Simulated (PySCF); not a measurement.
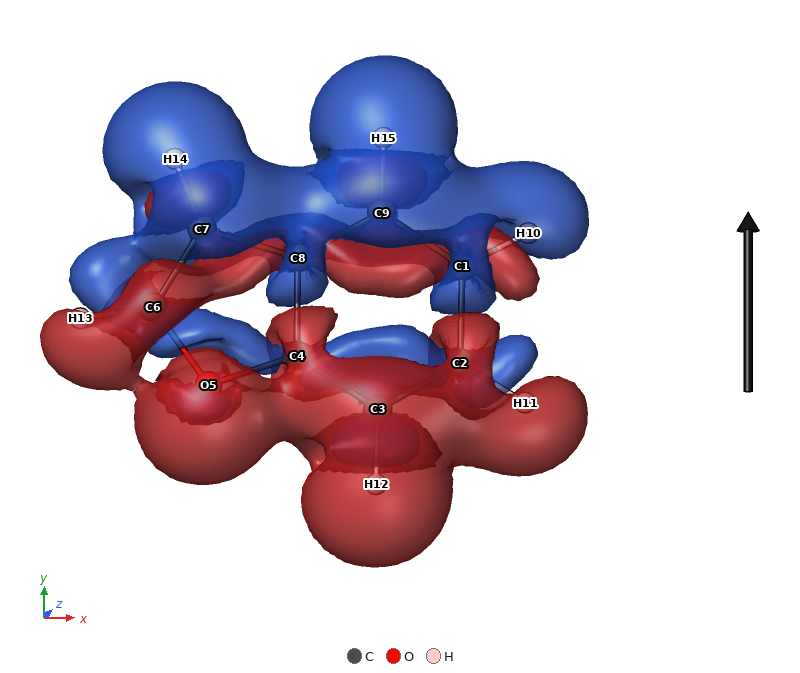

Figure. C8H6O, SMILES `c1ccc2occc2c1`. Change of the electron density in a uniform field of 0.26 V/Å along +y (arrow), surfaces at ±0.001 e/Å³ (red: gain, blue: loss).

Level of theory: M06-2X/6-31+G* (PySCF), at a geometry from GFN2-xTB. No frequency check shows the geometry to be a minimum. The basis has diffuse s and p functions alone, which still leaves polarisabilities too small, most of all across bonds.

Coordinates in Å:

```
C1       2.1246    0.6867    0.0000
C2       2.0978   -0.7096    0.0000
C3       0.9077   -1.4086    0.0000
C4      -0.2609   -0.6629    0.0000
O5      -1.5349   -1.1206    0.0000
C6      -2.3327   -0.0270    0.0000
C7      -1.6293    1.1285    0.0000
C8      -0.2516    0.7471    0.0000
C9       0.9637    1.4282    0.0000
H10      3.0799    1.1906    0.0000
H11      3.0305   -1.2532    0.0000
H12      0.8788   -2.4865    0.0000
H13     -3.3900   -0.2109    0.0000
H14     -2.0241    2.1237    0.0000
H15      0.9878    2.5072    0.0000
```

The field was applied in both directions; the picture shows the one opposite to the script's first.

What dipole is induced, and what polarisability does it imply?

Answer. The induced dipole is 1.18 D (along the field); α along this axis, from the fields in both directions, is 93 bohr³ (13.8 Å³).

The PySCF run behind this (15 atoms in its input) took 3.5 min (wall time) on one thread of Arm Neoverse V1. The host was shared with other jobs, which can slow a run.
